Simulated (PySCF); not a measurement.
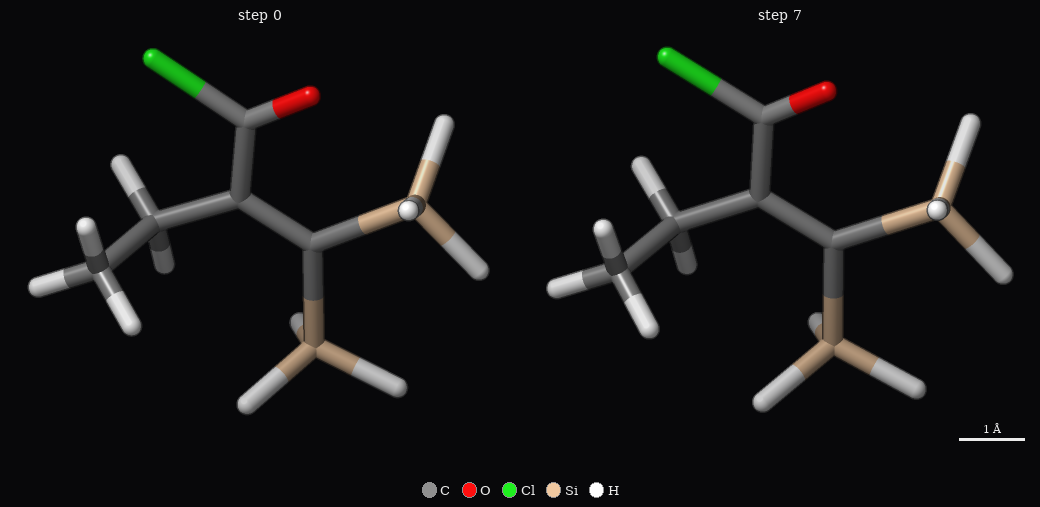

The structure of C5H11ClOSi2 before (left) and after (right) a relaxation, at one scale.

A stick model, seen at a tilt.

The start comes from GFN2-xTB.

Method: PBE0-D3(BJ)/def2-SVP geometry optimisation, gas phase (PySCF 2.14.0, density-fitted response routines). 

Question: Describe what moved and what it gained.

Answer: The largest move after the best rigid fit is that of an H atom, 0.14 Å. Largest moves by element: H 0.14 Å, O 0.10 Å, Cl 0.09 Å, Si 0.09 Å, C 0.08 Å. Among the contacts that change: O–Si 2.454 → 2.639 Å, C–C 1.450 → 1.493 Å, H–Si 1.458 → 1.491 Å, H–Si 1.476 → 1.498 Å. Among the angles between lasting bonds that change: H–Si–H 118.3° → 112.3°, C–C–Si 119.7° → 124.0°, C–C–Si 120.9° → 118.5°. The energy falls by 3.51 kcal/mol in 7 geometry steps. Largest force component: 1.1 eV/Å at the start, 0.011 eV/Å at the end. The run took about 5 core-minutes on a shared host.
